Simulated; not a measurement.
**SnO: single-point calculation**

- system: SnO (F-43m, 2 atoms in the cell)
- method: DFT, r2SCAN, plane waves, PAW

The structure was built on a prototype by a generator. The geometry comes from this level: r2SCAN.

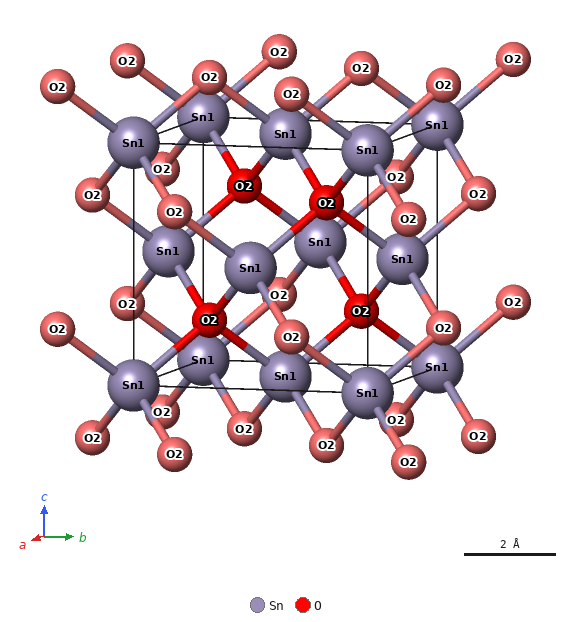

Figure 1. The structure (ball-and-stick view of the cell 4 times as large as that of the calculation, set on its symmetry axes, seen slightly off an axis; neighbours outside the cell are drawn fainter; atoms are numbered from 1 in the order of the input).

**Input file**
```yaml
crystal:
  lattice:
    - [0.0, 2.7082147278, 2.7082147278]
    - [2.7082147278, 0.0, 2.7082147278]
    - [2.7082147278, 2.7082147278, 0.0]
  atoms:
    - { symbol: Sn, position: [0.0, 0.0, 0.0] }
    - { symbol: O, position: [0.25, 0.25, 0.25] }
kpoints:
  mp_grid: { grid: [6, 6, 6] }
hamiltonian:
  xc: r2scan
scf:
  occupations: { method: fermi_dirac, width: 0.02 }
  n_extra_bands: 4
  max_iter: 54
output:
  forces: true
  stress: true
  eigenvalues: true
basis:
  ecutwfc: 0
```

Run as:
```bash
dft run input.yaml --threads 4 --pin off --max-ram 3686MiB --backend cpu --events-out ev --progress --plain --runs-dir out
```

**The program's output**
```
Error: invalid value for `basis.ecutwfc`: must be finite and > 0; got 0 eV
```

**Outcome**

```tsv
quantity	value
outcome	refused by the program
space group (tolerance 0.01 Å)	F-43m (216)
hardware	4 threads of Intel Xeon (Sapphire Rapids), 192 GiB of memory available, shared host
```

**Diagnosis**

Some settings of this run were drawn to be unusual or wrong. The program refused the input: “invalid value for `basis.ecutwfc`: must be finite and > 0; got 0 eV”

Time and hardware: the run behind this (2 atoms in its input) lasted 0.12 s of wall time on 4 threads of Intel Xeon Platinum 8488C (Sapphire Rapids). The machine was shared, and the program was a development build.
